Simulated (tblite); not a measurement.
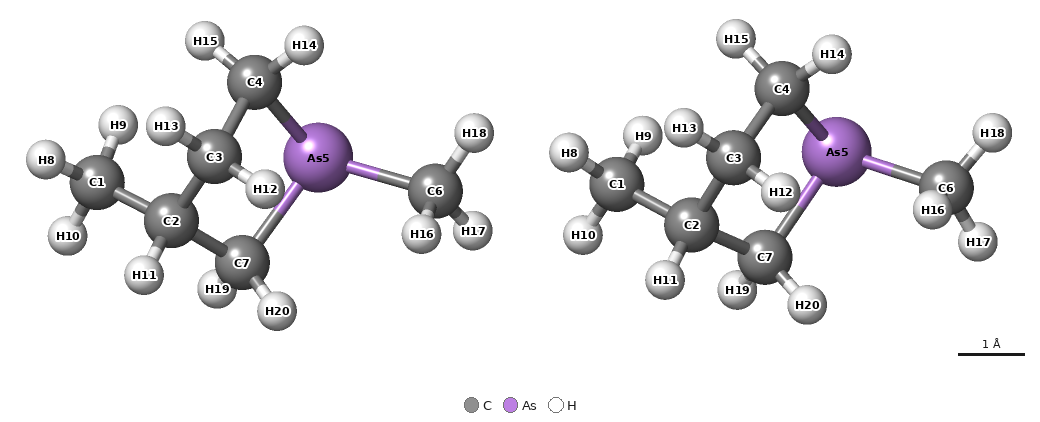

Two geometries of C6H13As, drawn at one scale. One is the start of a relaxation, the other its converged end. A ball-and-stick model, seen at a tilt.

Level of theory: tblite 0.8.0, GFN2-xTB geometry optimisation, gas phase. 

Which of the two is the end point?

Answer. The right one is the relaxed one. After 73 geometry steps the energy has fallen by 17.8 kcal/mol. The largest move after the best rigid fit is that of H16, 0.42 Å. By element the largest moves are H 0.42 Å, As 0.23 Å, C 0.15 Å. Near-neighbour distances that change, for instance: C1–C2 1.488 → 1.525 Å, C1–H8 1.118 → 1.088 Å, C2–H11 1.122 → 1.097 Å, C4–As5 1.972 → 1.991 Å. Bond angles that change, for instance: C4–As5–C6 111.0° → 97.0°, C3–C4–As5 97.2° → 106.7°, C6–As5–C7 104.9° → 97.0°.

Run time: the GFN2-xTB geometry optimisation behind this (20 atoms in its input) took 0.52 s (wall time) on one thread of Arm Neoverse V1, with a peak memory of 0.18 GiB. The host was shared, so the time is rough.
